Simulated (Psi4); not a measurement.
**Excited-state calculation of CH$_{3}$NSn**

System: CH$_{3}$NSn, SMILES N#[C][SnH3].
Method: TDHF/def2-TZVP, RHF, core potentials def2 (Psi4 1.11).

The geometry comes from this level: PBE0-D4/def2-TZVP.

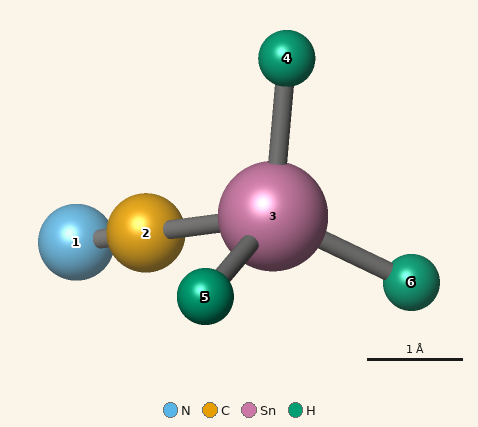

Figure 1. The structure (ball-and-stick view, seen at a tilt; atoms are numbered from 1 in the order of the input). Sticks mark near contacts.

Summary

```csv
quantity,value
outcome,converged
total energy,−307.422335 hartree
basis functions,130
HOMO,−12.52 eV
LUMO,1.92 eV
dipole moment,4.54 D
lowest excitation,6.46 eV
hardware,"1 thread of Intel Xeon (Sapphire Rapids), 16 GiB of memory available, shared host"
wall time,39 s
peak memory,0.77 GiB
```

Input (input.dat)
```python
memory 1.6 GB

molecule system {
  0 1
  N      2.057000    -0.924700     1.310700
  C      1.149600    -0.518100     0.728500
  Sn    -0.513900     0.221600    -0.342800
  H     -0.145000     1.830100    -0.731400
  H     -0.663700    -0.763700    -1.714300
  H     -1.841900     0.090700     0.703000
  symmetry c1
}

set basis def2-TZVP
set puream true
set scf_type pk
set save_jk true

from psi4.driver.procrouting.response.scf_response import tdscf_excitations
e_tot, wfn = energy("hf", return_wfn=True)
states = tdscf_excitations(wfn, states=5, tda=False)
```

Launch command:
```bash
psi4 -n 1 input.dat output.dat
```

Log
```
Psi4 1.11 release

   => Loading Basis Set <=

    Name: DEF2-TZVP
    Role: ORBITAL
    Keyword: BASIS

    !!!  WARNING: ECP capability is in beta. Please check occupations closely.  !!!

         ---------------------------------------------------------
                                   SCF
                              RHF Reference
                        1 Threads,   1525 MiB Core
         ---------------------------------------------------------

  ==> Geometry <==

    Molecular point group: c1
    Full point group: C1

    Geometry (in Angstrom), charge = 0, multiplicity = 1:

       Center              X                  Y                   Z               Mass
    ------------   -----------------  -----------------  -----------------  -----------------
         N            2.202637152763    -0.982248590531     1.416542439606    14.003074004430
         C            1.295237152763    -0.575648590531     0.834342439606    12.000000000000
         SN          -0.368262847237     0.164051409469    -0.236957560394   119.902201630000
         H            0.000637152763     1.772551409469    -0.625557560394     1.007825032230
         H           -0.518062847237    -0.821248590531    -1.608457560394     1.007825032230
         H           -1.696262847237     0.033151409469     0.808842439606     1.007825032230

  Running in c1 symmetry.

  Rotational constants: A =      2.10073  B =      0.09639  C =      0.09639 [cm^-1]
  Rotational constants: A =  62978.25757  B =   2889.62939  C =   2889.61497 [MHz]
  Nuclear repulsion =  104.330604119022212

  Charge       = 0
  Multiplicity = 1
  Electrons    = 38
  Nalpha       = 19
  Nbeta        = 19

  ==> Algorithm <==

  SCF Algorithm Type is PK.
  DIIS enabled.
  MOM disabled.
  Fractional occupation disabled.
  Guess Type is SAD.
  Energy threshold   = 1.00e-06
  Density threshold  = 1.00e-06
  Integral threshold = 1.00e-12

  ==> Primary Basis <==

  Basis Set: DEF2-TZVP
    Blend: DEF2-TZVP
    Number of shells: 50
    Number of basis functions: 130
    Number of Cartesian functions: 149
    Spherical Harmonics?: true
    Max angular momentum: 3

  Core potential: DEF2-TZVP
    Number of shells: 4
    Number of ECP primitives: 18
    Number of ECP core electrons: 28
    Max angular momentum: 3

  ==> Integral Setup <==

  Using in-core PK algorithm.
   Calculation information:
      Number of atoms:                   6
      Number of AO shells:              50
      Number of primitives:             87
      Number of atomic orbitals:       149
      Number of basis functions:       130

      Integral cutoff                 1.00e-12
      Number of threads:                 1

  Performing in-core PK
  Using 72513740 doubles for integral storage.
  We computed 712560 shell quartets total.
  Whereas there are 813450 unique shell quartets.

  ==> DiskJK: Disk-Based J/K Matrices <==

    J tasked:                  Yes
    K tasked:                  Yes
    wK tasked:                  No
    Memory [MiB]:             1144
    Schwarz Cutoff:          1E-12

  Minimum eigenvalue in the overlap matrix is 5.0001214121E-04.
  Reciprocal condition number of the overlap matrix is 9.0485465951E-05.
    Using symmetric orthogonalization.

  ==> Pre-Iterations <==

  SCF Guess: Superposition of Atomic Densities via on-the-fly atomic UHF (no occupation information).

 WARNING: Atomic UHF is not converging! Try casting from a smaller basis or call Rob at CCMST.
   -------------------------
    Irrep   Nso     Nmo
   -------------------------
     A        130     130
   -------------------------
    Total     130     130
   -------------------------

  ==> Iterations <==

                        Total Energy        Delta E     RMS |[F,P]|

   @RHF iter SAD:  -305.09856305218767   -3.05099e+02   0.00000e+00
   @RHF iter   1:  -307.35878009834005   -2.26022e+00   2.99387e-03 ADIIS/DIIS
   @RHF iter   2:  -307.41301561277317   -5.42355e-02   1.35328e-03 ADIIS/DIIS
   @RHF iter   3:  -307.42184362250975   -8.82801e-03   1.83859e-04 ADIIS/DIIS
   @RHF iter   4:  -307.42217755002315   -3.33928e-04   1.42209e-04 ADIIS/DIIS
   @RHF iter   5:  -307.42232603648586   -1.48486e-04   1.96421e-05 DIIS
   @RHF iter   6:  -307.42233376901959   -7.73253e-06   7.98545e-06 DIIS
   @RHF iter   7:  -307.42233473564119   -9.66622e-07   2.19596e-06 DIIS
   @RHF iter   8:  -307.42233482752488   -9.18837e-08   7.31898e-07 DIIS
  Energy and wave function converged.

  ==> Post-Iterations <==

    Orbital Energies [Eh]
    ---------------------

    Doubly Occupied:

       1A    -15.572942     2A    -11.251489     3A     -5.902331
       4A     -4.093575     5A     -4.090755     6A     -4.090754
       7A     -1.365620     8A     -1.360297     9A     -1.360296
      10A     -1.354586    11A     -1.354584    12A     -1.211480
      13A     -0.752187    14A     -0.605618    15A     -0.521647
      16A     -0.498152    17A     -0.498139    18A     -0.460163
      19A     -0.460136

    Virtual:

      20A      0.070612    21A      0.093983    22A      0.094019
      23A      0.120211    24A      0.145336    25A      0.145338
      26A      0.179736    27A      0.208216    28A      0.208259
      29A      0.243474    30A      0.341937    31A      0.341944
      32A      0.369222    33A      0.394969    34A      0.395022
      35A      0.427898    36A      0.427968    37A      0.428131
      38A      0.481342    39A      0.542480    40A      0.549443
      41A      0.549553    42A      0.551214    43A      0.649130
      44A      0.649168    45A      0.793193    46A      0.804322
      47A      0.804481    48A      0.827586    49A      0.904092
      50A      0.904478    51A      0.920370    52A      0.935437
      53A      0.936027    54A      1.050332    55A      1.050398
      56A      1.053712    57A      1.169316    58A      1.202448
      59A      1.265185    60A      1.265189    61A      1.369869
      62A      1.370038    63A      1.401099    64A      1.465819
      65A      1.466074    66A      1.500593    67A      1.500929
      68A      1.557929    69A      1.743365    70A      1.743450
      71A      1.746748    72A      1.887893    73A      1.887969
      74A      1.905105    75A      1.978837    76A      1.979098
      77A      2.000521    78A      2.000650    79A      2.031905
      80A      2.173786    81A      2.268589    82A      2.490470
      83A      2.498310    84A      2.498398    85A      2.595765
      86A      2.635171    87A      2.635254    88A      2.671245
      89A      2.671643    90A      2.677985    91A      2.730669
      92A      2.837663    93A      2.857001    94A      2.857039
      95A      2.962135    96A      2.968800    97A      3.042810
      98A      3.059521    99A      3.059920   100A      3.148233
     101A      3.148531   102A      3.330008   103A      3.330351
     104A      3.362696   105A      3.363305   106A      3.598901
     107A      3.728101   108A      3.728274   109A      3.792223
     110A      4.077519   111A      4.343543   112A      4.344166
     113A      4.617742   114A      4.878214   115A      4.878231
     116A      5.013638   117A      5.013662   118A      5.369148
     119A      5.369158   120A      5.899902   121A      5.900073
     122A      5.914323   123A      6.266661   124A     23.520810
     125A     33.308321   126A     37.128424   127A     37.500503
     128A     37.500549   129A     37.837965   130A    114.123580

    Final Occupation by Irrep:
              A
    DOCC [    19 ]
    NA   [    19 ]
    NB   [    19 ]

  @RHF Final Energy:  -307.42233482752488

   => Energetics <=

    Nuclear Repulsion Energy =            104.3306041190222118
    One-Electron Energy =                -709.8964983666105582
    Two-Electron Energy =                 298.1435594200635251
    Total Energy =                       -307.4223348275248782

Computation Completed

Properties will be evaluated at   0.000000,   0.000000,   0.000000 [a0]

Properties computed using the SCF density matrix

 Multipole Moments:

 ------------------------------------------------------------------------------------
     Multipole            Electronic (a.u.)      Nuclear  (a.u.)        Total (a.u.)
 ------------------------------------------------------------------------------------

 L = 1.  Multiply by 2.5417464519 to convert [e a0] to [Debye]
 Dipole X            :        -25.7347894           24.3291123           -1.4056770
 Dipole Y            :         11.4667407          -10.8395568            0.6271839
 Dipole Z            :        -16.5577247           15.6537593           -0.9039653
 Magnitude           :                                                    1.7850604

 ------------------------------------------------------------------------------------

	total time  =          5 seconds =       0.08 minutes

******************************************************************************************
**********                               WARNING                                **********
**********       The names of excited state variables changed between 1.5       **********
**********     and 1.6. For a quick solution, remove the symmetry specifier     **********
**********   from the variable name. For full details, see 'Notes on Psivars'   **********
**********                        in the documentation.                         **********
******************************************************************************************

         ---------------------------------------------------------
                         TDSCF excitation energies
         ---------------------------------------------------------

  ==> Options <==

     Residual threshold  : 1.0000e-04
     Initial guess       : denominators
     Reference           : RHF
     Solver type         : RPA (Hamiltonian)

  ==> Requested Excitations <==

      5 singlet states with A symmetry

  ==> Seeking the lowest 5 singlet states with A symmetry

                        Generalized Hamiltonian Solver

  ==> Options <==

    Max number of iterations        = 60
    Eigenvector tolerance           = 1.0000e-04
    Max number of expansion vectors = 1000

  => Iterations <=
                              Max[D[value]]     Max[|R|]   # vectors
  HamiltonianSolver iter   1:   3.58841e-01  2.21124e-01     20
  HamiltonianSolver iter   2:   9.36476e-02  1.67766e-01     30
  HamiltonianSolver iter   3:   8.21896e-03  4.66743e-02     40
  HamiltonianSolver iter   4:   1.19785e-03  5.60660e-02     50
  HamiltonianSolver iter   5:   3.06683e-03  7.58848e-02     60
  HamiltonianSolver iter   6:   3.41617e-03  6.56194e-02     70
  HamiltonianSolver iter   7:   9.11102e-04  2.53905e-02     78
  HamiltonianSolver iter   8:   1.16297e-04  8.64857e-03     86
  HamiltonianSolver iter   9:   7.05052e-06  2.18553e-03     90
  HamiltonianSolver iter  10:   3.93608e-07  6.13335e-04     94
  HamiltonianSolver iter  11:   3.39015e-08  1.46720e-04     98
  HamiltonianSolver iter  12:   2.68707e-09  9.25276e-05    102      Converged

******************************************************************************************
**********                               WARNING                                **********
**********  Length-gauge rotatory strengths are **NOT** gauge-origin invariant  **********
******************************************************************************************

                                    Excitation Energy         Total Energy        Oscillator Strength             Rotatory Strength
     #   Sym: GS->ES (Trans)        au              eV              au          au (length)    au (velocity)    au (length)    au (velocity)
    ---- -------------------- --------------- --------------- --------------- --------------- --------------- --------------- ---------------
     1        A->A (1 A)       0.23757         6.46459        -307.18477       0.0000          0.0000         -0.0000         -0.0000
     2        A->A (1 A)       0.25983         7.07041        -307.16250       0.0008          0.0009          0.0000          0.0000
     3        A->A (1 A)       0.25983         7.07043        -307.16250       0.0007          0.0008         -0.0000         -0.0000
     4        A->A (1 A)       0.32858         8.94114        -307.09375       0.0033          0.0031          0.0000          0.0000
     5        A->A (1 A)       0.32859         8.94136        -307.09375       0.0033          0.0031         -0.0000         -0.0000

Contributing excitations and de-excitations
Only contributions with abs(coeff) > 1.00e-01 will be printed:

Excited State    1 (1 A):   0.23757 au   191.79 nm f = 0.0000
  Sums of squares: Xssq =  1.032800e+00; Yssq =  3.279956e-02; Xssq - Yssq =  1.000000e+00
     16a  ->  21a     0.158087 ( 2.499%)
     16a  ->  24a    -0.246641 ( 6.083%)
     16a  ->  27a     0.129405 ( 1.675%)
     16a  ->  28a    -0.121980 ( 1.488%)
     16a  ->  31a     0.110499 ( 1.221%)
     17a  ->  22a    -0.158188 ( 2.502%)
     17a  ->  25a     0.246786 ( 6.090%)
     17a  ->  27a     0.121999 ( 1.488%)
     17a  ->  28a     0.129428 ( 1.675%)
     17a  ->  30a    -0.110571 ( 1.223%)
     18a  ->  21a    -0.292298 ( 8.544%)
     18a  ->  24a     0.331998 (11.022%)
     18a  ->  25a     0.221651 ( 4.913%)
     18a  ->  28a     0.258093 ( 6.661%)
     18a  ->  31a    -0.132277 ( 1.750%)
     19a  ->  22a    -0.292490 ( 8.555%)
     19a  ->  24a    -0.221971 ( 4.927%)
     19a  ->  25a     0.332205 (11.036%)
     19a  ->  27a     0.258131 ( 6.663%)
     19a  ->  30a    -0.132362 ( 1.752%)

Excited State    2 (1 A):   0.25983 au   175.36 nm f = 0.0008
  Sums of squares: Xssq =  1.014565e+00; Yssq =  1.456455e-02; Xssq - Yssq =  1.000000e+00
     16a  ->  22a     0.170285 ( 2.900%)
     16a  ->  25a    -0.241428 ( 5.829%)
     16a  ->  27a    -0.132735 ( 1.762%)
     16a  ->  28a    -0.100969 ( 1.019%)
     16a  ->  30a     0.106647 ( 1.137%)
     17a  ->  21a    -0.170467 ( 2.906%)
     17a  ->  24a     0.241571 ( 5.836%)
     17a  ->  27a    -0.100907 ( 1.018%)
     17a  ->  28a     0.132998 ( 1.769%)
     17a  ->  31a    -0.106691 ( 1.138%)
     18a  ->  21a    -0.283662 ( 8.046%)
     18a  ->  22a    -0.154924 ( 2.400%)
     18a  ->  24a     0.290137 ( 8.418%)
     18a  ->  25a     0.281646 ( 7.932%)
     18a  ->  28a     0.251598 ( 6.330%)
     18a  ->  30a    -0.102527 ( 1.051%)
     18a  ->  31a    -0.102342 ( 1.047%)
     19a  ->  21a    -0.154876 ( 2.399%)
     19a  ->  22a     0.283530 ( 8.039%)
     19a  ->  24a     0.281409 ( 7.919%)
     19a  ->  25a    -0.290044 ( 8.413%)
     19a  ->  27a    -0.251267 ( 6.313%)
     19a  ->  30a     0.102337 ( 1.047%)
     19a  ->  31a    -0.102434 ( 1.049%)

Excited State    3 (1 A):   0.25983 au   175.36 nm f = 0.0007
  Sums of squares: Xssq =  1.014564e+00; Yssq =  1.456443e-02; Xssq - Yssq =  1.000000e+00
     16a  ->  21a     0.170328 ( 2.901%)
     16a  ->  24a    -0.241323 ( 5.824%)
     16a  ->  27a     0.100890 ( 1.018%)
     16a  ->  28a    -0.132875 ( 1.766%)
     16a  ->  31a     0.106657 ( 1.138%)
     17a  ->  22a     0.170457 ( 2.906%)
     17a  ->  25a    -0.241548 ( 5.835%)
     17a  ->  27a    -0.132876 ( 1.766%)
     17a  ->  28a    -0.101003 ( 1.020%)
     17a  ->  30a     0.106756 ( 1.140%)
     18a  ->  21a    -0.154917 ( 2.400%)
     18a  ->  22a     0.283555 ( 8.040%)
     18a  ->  24a     0.281530 ( 7.926%)
     18a  ->  25a    -0.290109 ( 8.416%)
     18a  ->  27a    -0.251365 ( 6.318%)
     18a  ->  30a     0.102337 ( 1.047%)
     18a  ->  31a    -0.102456 ( 1.050%)
     19a  ->  21a     0.283565 ( 8.041%)
     19a  ->  22a     0.154837 ( 2.397%)
     19a  ->  24a    -0.290136 ( 8.418%)
     19a  ->  25a    -0.281599 ( 7.930%)
     19a  ->  28a    -0.251519 ( 6.326%)
     19a  ->  30a     0.102428 ( 1.049%)
     19a  ->  31a     0.102277 ( 1.046%)

Excited State    4 (1 A):   0.32858 au   138.67 nm f = 0.0033
  Sums of squares: Xssq =  1.003248e+00; Yssq =  3.247846e-03; Xssq - Yssq =  1.000000e+00
     14a  ->  24a     0.103662 ( 1.075%)
     14a  ->  28a     0.116866 ( 1.366%)
     15a  ->  21a    -0.446966 (19.978%)
     15a  ->  24a     0.487502 (23.766%)
     15a  ->  25a     0.221560 ( 4.909%)
     15a  ->  28a     0.304013 ( 9.242%)
     15a  ->  31a    -0.140765 ( 1.981%)
     15a  ->  44a    -0.105831 ( 1.120%)
     16a  ->  20a    -0.139082 ( 1.934%)
     17a  ->  20a    -0.197134 ( 3.886%)
     19a  ->  20a     0.444700 (19.776%)
     19a  ->  29a     0.137314 ( 1.886%)

Excited State    5 (1 A):   0.32859 au   138.66 nm f = 0.0033
  Sums of squares: Xssq =  1.003250e+00; Yssq =  3.249893e-03; Xssq - Yssq =  1.000000e+00
     14a  ->  25a     0.103785 ( 1.077%)
     14a  ->  27a     0.116776 ( 1.364%)
     15a  ->  22a    -0.447115 (19.991%)
     15a  ->  24a    -0.221490 ( 4.906%)
     15a  ->  25a     0.487822 (23.797%)
     15a  ->  27a     0.303936 ( 9.238%)
     15a  ->  30a    -0.140933 ( 1.986%)
     15a  ->  43a    -0.105776 ( 1.119%)
     16a  ->  20a    -0.196975 ( 3.880%)
     17a  ->  20a     0.139177 ( 1.937%)
     18a  ->  20a    -0.444372 (19.747%)
     18a  ->  29a    -0.137450 ( 1.889%)

******************************************************************************************
**********                               WARNING                                **********
**********       The names of excited state variables changed between 1.5       **********
**********     and 1.6. For a quick solution, remove the symmetry specifier     **********
**********   from the variable name. For full details, see 'Notes on Psivars'   **********
**********                        in the documentation.                         **********
******************************************************************************************

    Psi4 run time: 0:00:38.04
```

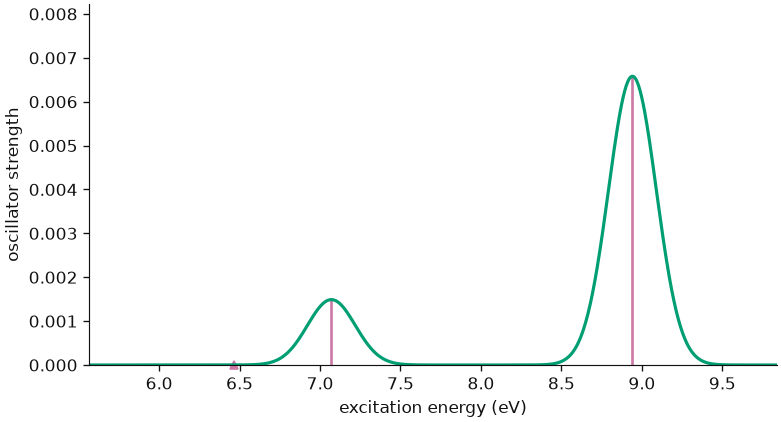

Figure 2. Computed excitations as sticks (degenerate states added up, dark ones marked on the axis), with a Gaussian envelope of 0.35 eV full width at half maximum, scaled to the tallest. Of the 5 states the lowest lies at 6.46 eV (f = 0.000); the strongest line is at 8.94 eV, or 139 nm (f = 0.007, summed over 2 states that lie within 0.004 eV).

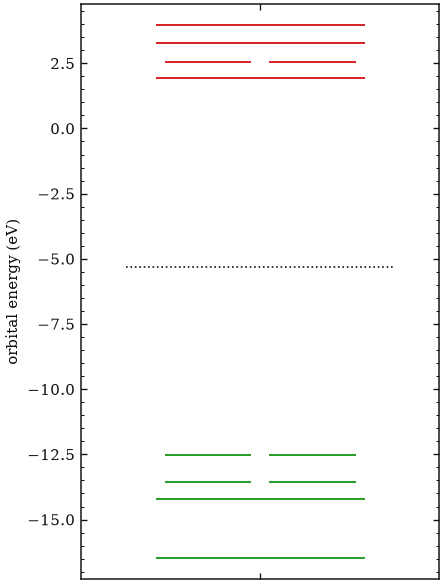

Figure 3. Orbital energies near the frontier; the dotted line parts filled from empty levels, and levels within 0.02 eV of each other stand side by side. Highest filled −12.52 eV, lowest empty 1.92 eV, 14.44 eV apart.
